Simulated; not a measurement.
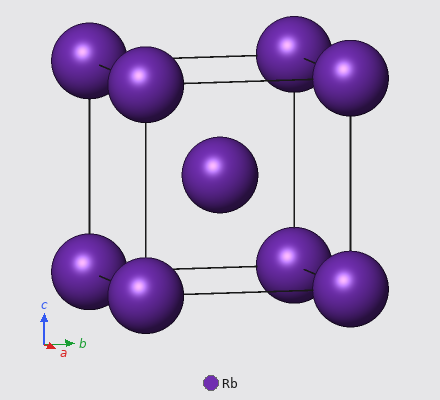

Rb (Im-3m, No. 229): a calculation's starting geometry.

```cif
data_structure
_symmetry_space_group_name_H-M 'Im-3m'
_symmetry_Int_Tables_number 229
_cell_length_a 5.5900
_cell_length_b 5.5900
_cell_length_c 5.5900
_cell_angle_alpha 90.000
_cell_angle_beta 90.000
_cell_angle_gamma 90.000
_cell_volume 174.68
loop_
_atom_site_label
_atom_site_type_symbol
_atom_site_symmetry_multiplicity
_atom_site_Wyckoff_symbol
_atom_site_fract_x
_atom_site_fract_y
_atom_site_fract_z
_atom_site_occupancy
Rb1 Rb 2 a 0.00000 0.00000 0.00000 1
```

What will a HAADF-like image along [210] show? Simulation: incoherent imaging, intensity Z^1.8 per atom, probe width 1.25 Å, thin sample. The probe carries 15 % of its weight in a tail 2.5 times as wide.

The columns repeat on a centred rectangular net of 2.50 × 5.59 Å (plane group c2mm). All columns are alike (Rb). The shortest distance between visible columns is 2.50 Å in projection. Along the beam the structure repeats every 12.50 Å (by the cell; the image doesn't show it).

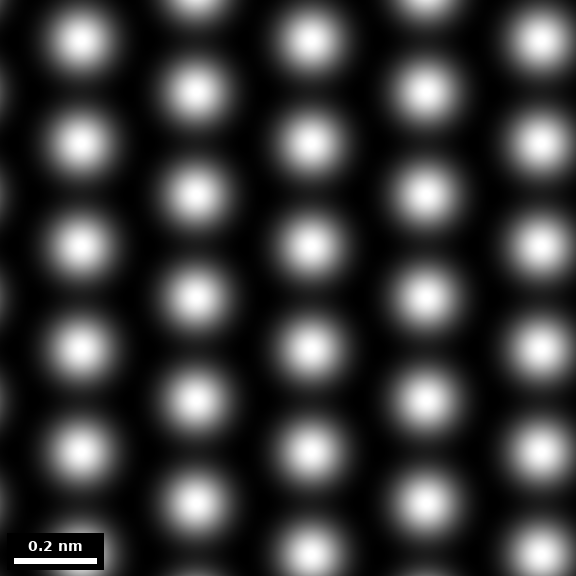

The simulated image.

The LDA single point behind this took 0.71 s (wall time) on 4 threads (processor not recorded). The program was a development build.
